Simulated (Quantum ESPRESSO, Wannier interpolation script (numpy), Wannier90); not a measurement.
# 2H NiSe2 monolayer: spin Hall conductivity from Wannier functions, part 3 of 3

Wanted: a Wannier model of 2H NiSe2 monolayer with spin–orbit coupling and its spin Hall conductivity.

Quantum ESPRESSO and Wannier90; PBE, plane waves, spinors with spin–orbit coupling; Wannier interpolation.

So far. Step 10 (Berry-phase sums): The model follows the run's bands within 1.5 eV of the Fermi energy to 14 meV r.m.s. and 53 meV at worst, inside the 50 and 400 meV that were set as limits. Step 10 (Berry-phase sums): On the meshes from coarse to fine the spin Hall component z:xy at 100 K reads 0.422, 0.418 and 0.417 (hbar/e) e²/h. The last step changes it by under 1 %, so at the Fermi energy the sum has settled for this model.

**11. Spin Hall conductivity by postw90**

Level of this step: PBE plane-wave DFT on spinors with spin-orbit coupling, PseudoDojo norm-conserving fully relativistic potentials; Wannier interpolation, rigid bands, intrinsic parts (Wannier90).

postw90 gives one component by its own formula, as a check of size and sign.

w.win reads:

```
(the same file with)
berry = true
berry_task = shc
shc_method = qiao
berry_kmesh = 55 55 1
shc_alpha = 1
shc_beta = 2
shc_gamma = 3
kubo_adpt_smr = false
kubo_smr_fixed_en_width = 0.1
fermi_energy_min = 0.0908
fermi_energy_max = 2.0908
fermi_energy_step = 0.1
```

Started as:

```console
OMP_NUM_THREADS=1 mpirun -n 4 postw90.x w > shc.out
```

The program printed:

```text
[excerpt: banners, tables of k-points and intermediate centres left out]
                                    SYSTEM
                                    ------
                              Lattice Vectors (Ang)
                    a_1     3.418668   0.000000   0.000000
                    a_2    -1.709334   2.960653   0.000000
                    a_3     0.000000   0.000000  16.160000
                   Unit Cell Volume:     163.56330  (Ang^3)
                        Reciprocal-Space Vectors (Ang^-1)
                    b_1     1.837904   1.061115  -0.000000
                    b_2     0.000000   2.122229   0.000000
                    b_3     0.000000  -0.000000   0.388811
 *----------------------------------------------------------------------------*
 |   Site       Fractional Coordinate          Cartesian Coordinate (Ang)     |
 +----------------------------------------------------------------------------+
 | ni   1   0.00000   0.00000   0.50000   |    0.00000   0.00000   8.08000    |
 | se   1   0.33333   0.66667   0.58428   |   -0.00000   1.97377   9.44199    |
 | se   2   0.33333   0.66667   0.41572   |   -0.00000   1.97377   6.71801    |
 *----------------------------------------------------------------------------*
 *-------------------------------- POSTW90 -----------------------------------*
 |  Number of Wannier Functions               :                28             |
 |  Number of electrons per state             :                 1             |
 |  Scissor shift applied to conduction bands :             0.000             |
 |  Number of valence bands                   :       not defined             |
 |  Fermi energy     :      21 steps from    0.091 to    2.091 eV             |
 |  Output verbosity (1=low, 5=high)          :                 1             |
[... cut ...]
 | Completeness relation is fully satisfied [Eq. (B1), PRB 56, 12847 (1997)]  |
 +----------------------------------------------------------------------------+
 |                  b_k Vectors (Ang^-1) and Weights (Ang^2)                  |
 |                  ----------------------------------------                  |
 |            No.         b_k(x)      b_k(y)      b_k(z)        w_b           |
 |            ---        --------------------------------     --------        |
 +----------------------------------------------------------------------------+
 |                           b_k Directions (Ang^-1)                          |
 |                           -----------------------                          |
 |            No.           x           y           z                         |
 |            ---        --------------------------------                     |
 +----------------------------------------------------------------------------+
 Reading restart information from file w.chk :
 written on   at 00:22:08 ... done
 Reading overlaps from w.mmn in get_AA_R
 Computed and read Wannier centres different. This can happen for guiding_centres=T
 Reading spin matrices from w.spn in get_SS_R : Created
 Reading spin matrices from w.spn in get_SHC_R : Created
 Reading overlaps from w.mmn in get_SHC_R
 Properties calculated in module  b e r r y
   * Spin Hall Conductivity
     Qiao's SHC (Phys.Rev.B 98.214402)
     Fermi energy scan
 Calculation started
   k-points       wall      diff
 Interpolation grid: 55 55 1
 Using fixed smearing
       fixed smearing width    0.100 eV
 Output data files related to Spin Hall conductivity:
   * w-shc-fermiscan.dat
 All done: postw90 exiting
```

T = 0 K, mesh [55, 55, 1]. Spin Hall conductivity, z:xy against shift of the Fermi energy, zero at the Fermi energy typed for the model:

```
shift of the Fermi energy (eV)  spin Hall conductivity, z:xy ((hbar/e) e²/h)
                        -1.000                                        -0.002
                        -0.900                                        -0.051
                        -0.800                                          -0.1
                        -0.700                                         0.002
                        -0.600                                         0.046
                        -0.500                                         0.086
                        -0.400                                          0.11
                        -0.300                                         0.117
                        -0.200                                         0.111
                        -0.100                                         0.357
                         0.000                                         0.395
                         0.100                                         0.352
                         0.200                                         0.373
                         0.300                                         0.466
                         0.400                                         0.524
                         0.500                                         0.593
                         0.600                                         0.756
                         0.700                                         0.898
                         0.800                                         0.999
                         0.900                                          1.03
                         1.000                                         0.978
```

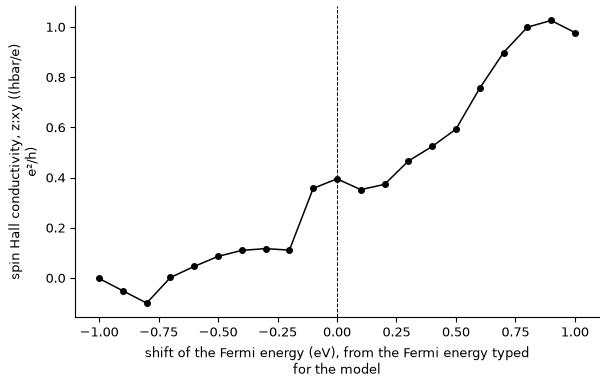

Spin Hall conductivity, z:xy against shift of the Fermi energy.

The scan is centred on the Fermi energy typed for the model. At zero temperature and on this coarse mesh it is a rough check: at zero shift it gives 0.395 against 0.417 from the script's dense sum, whose Fermi energy is moved by +56 meV.

**12. A check by hand**

The log gives 99.9 (ħ/e) × S/cm for a cell 16.16 Å high. A sheet's conductance is that value times the height: 99.9 S/cm × 16.16×10⁻⁸ cm = 1.614×10⁻⁵ S. One quantum is e²/h = 3.874×10⁻⁵ S, so the sheet carries 0.417 (ħ/e) × e²/h, whatever the vacuum.

**13. Summary of results**

| Quantity | Value |
| --- | --- |
| spin Hall conductivity z:xy (spin:current,field) at 100 K | 0.417 (hbar/e) e²/h |
| Wannier functions | 28, miss along the path 14 meV r.m.s. near the Fermi energy |

In words: The spin Hall conductivity z:xy is 0.417 (hbar/e) e²/h. The curvature on the map reaches about 23 Å². Only the intrinsic part is computed; wherever there are carriers, scattering adds side-jump and skew parts of either sign.

[Logs and program files are shortened in this print: banners, set-up blocks, solver, clock and traceback lines can be left out without a mark of their own.]

[Logs are printed without paths, hosts, clocks, repeated set-up lines and the standing remarks that a program may print on its own settings, such as how far it seeks lower states.]

[Hosts, paths, dates, database ids (printed as entryN), source tags and the programs' standing remarks are cut or masked in the printed files.]

[Where a cell is said to come from a database of computed structures, the database is the Materials Project.]

[Lattice constants of own cells that a recipe calls measured were typed without a cited source.]

[This study's Quantum ESPRESSO runs used version 7.5.]
